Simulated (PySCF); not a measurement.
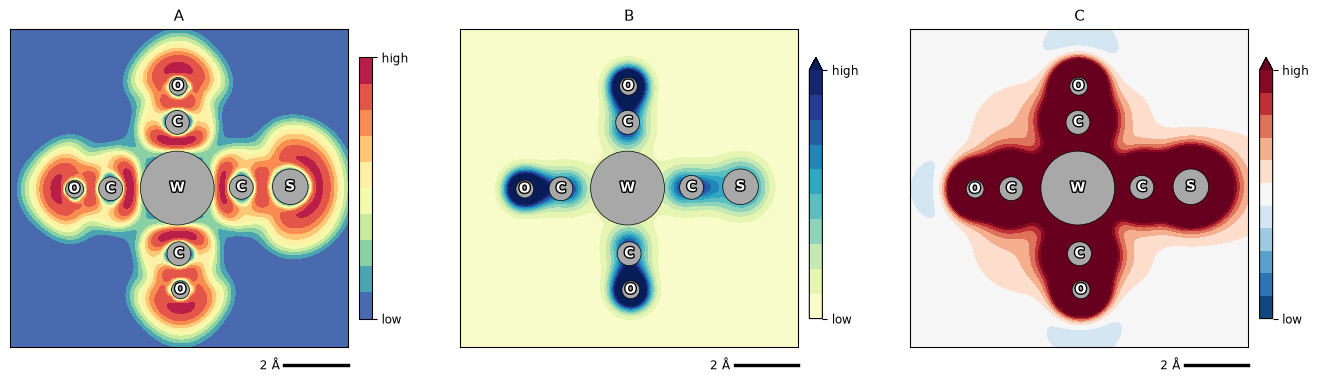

C$_{6}$O$_{5}$SW (SMILES [O+]#[C-]->[W](<-[C-]#[O+])(<-[C-]#[O+])(<-[C-]#[O+])(<-[C-]#[O+])<-[C-]#[S+]): 3 fields on the plane of atoms C2, W1 and C10, with unlabelled colour scales. Grey discs cover the atomic cores.

Geometry: PBE0-D3(BJ)/def2-SVP; core potentials replace the inner electrons of W.

Method: CAM-B3LYP/def2-SVPD, SCF density, gas phase, scalar-relativistic core potentials on the heavy atoms in PySCF.

> Which field does each panel show? The fields are: electron density, electron localisation function and electrostatic potential.

Panel A: electron localisation function. Panel B: electron density. Panel C: electrostatic potential (strongly positive close to the atoms and fading to about zero outside). From the grid: C–O (1.14 Å): the density is about 4 e/Å³ at the midpoint; the ELF peaks at about 0.85 between the atoms; a short, multiple covalent bond. C–S (1.55 Å): ρ is about 1.9 e/Å³ halfway; the ELF peaks at about 0.90 between the atoms; a covalent bond.

Cost: the TDDFT CAM-B3LYP/def2-SVPD run behind this (13 atoms in its input) took 19 min (wall time) on one thread of AMD EPYC, with a peak memory of 1.9 GiB. The host was shared with other jobs.
